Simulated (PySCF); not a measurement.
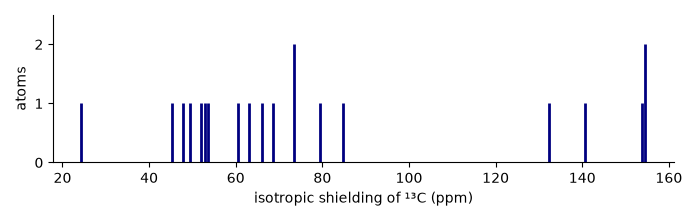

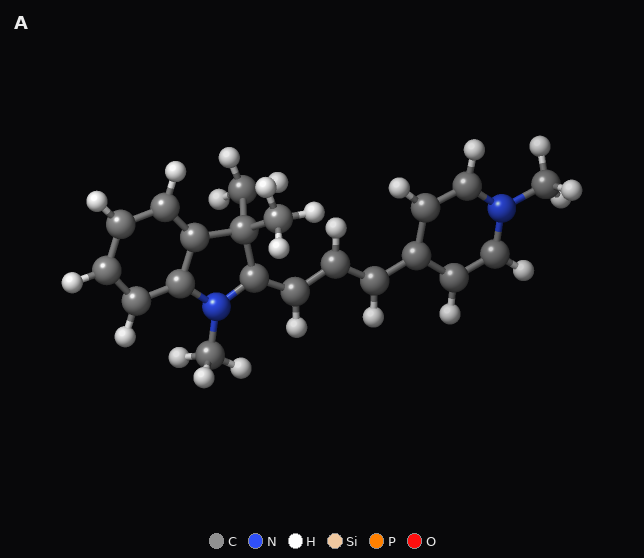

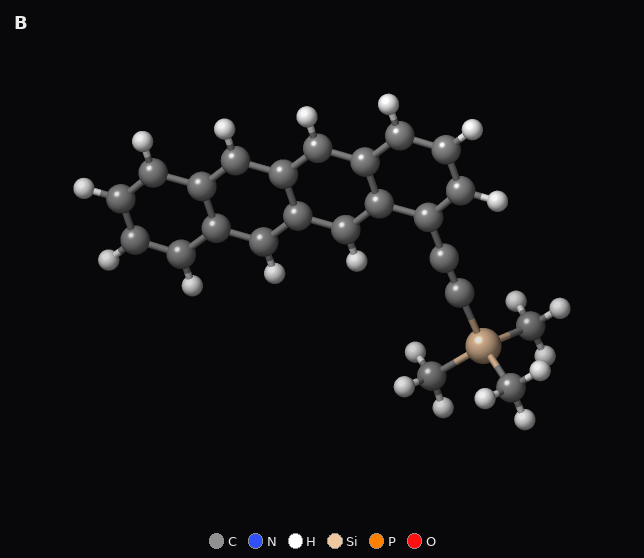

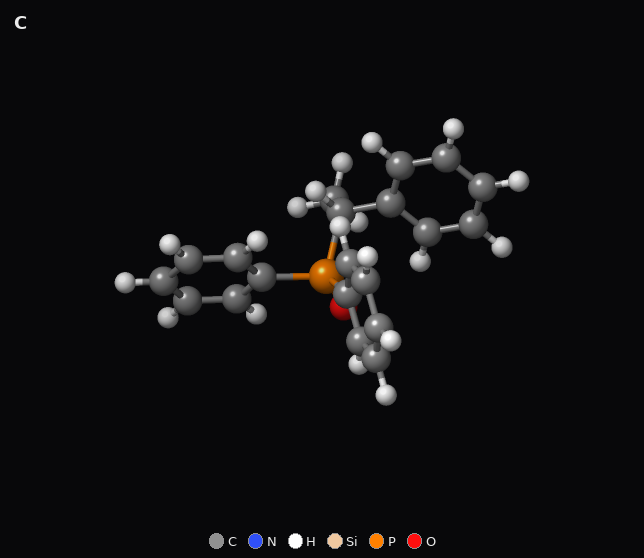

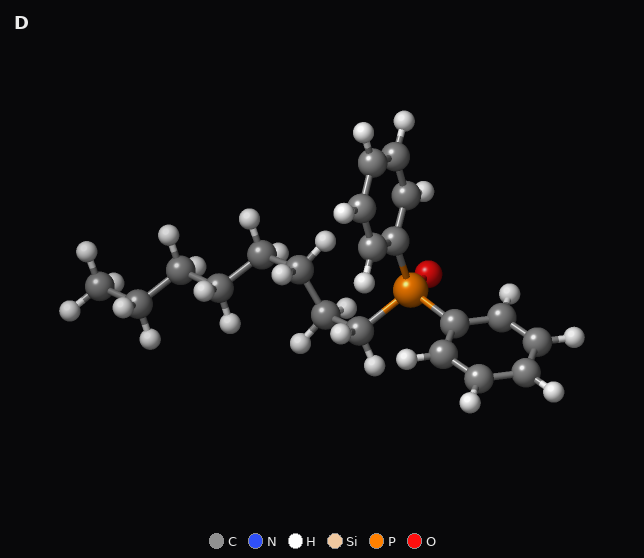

The sticks are computed shieldings of one of the molecules, for one fixed geometry (GFN2-xTB) without averaging over rotations. Low shielding means a high chemical shift. Method: GIAO KT3/pcSseg-1 NMR shielding, non-relativistic, gas phase (PySCF 2.14.0).

Question: Match the spectrum to a structure.

Answer: A, `CN1C=CC(=C/C=C/C2=[N+](C)c3ccccc3C2(C)C)C=C1`. Its 20 C atoms give lines at 24.4, 45.2, 47.8, 49.5, 52.0, 53.0, 53.6, 60.6, 63.0, 66.0, 68.5, 73.4 (2 atoms), 79.5, 84.8, 132.2, 140.6, 153.8, 154.6 (2 atoms) ppm.

The geometry is semi-empirical. Around P, Si such bond lengths and angles can be off by a tenth of an ångström or more and by several degrees, and values that hang on the shape move with them.

Run times: 4 timed runs behind this (KT3/pcSseg-1 NMR shielding; inputs of 41 to 49 atoms) took 34 to 66 s of wall time each, on 1 to 2 threads of various AMD EPYC and Arm Neoverse processors. The hosts were shared, so the times are rough.
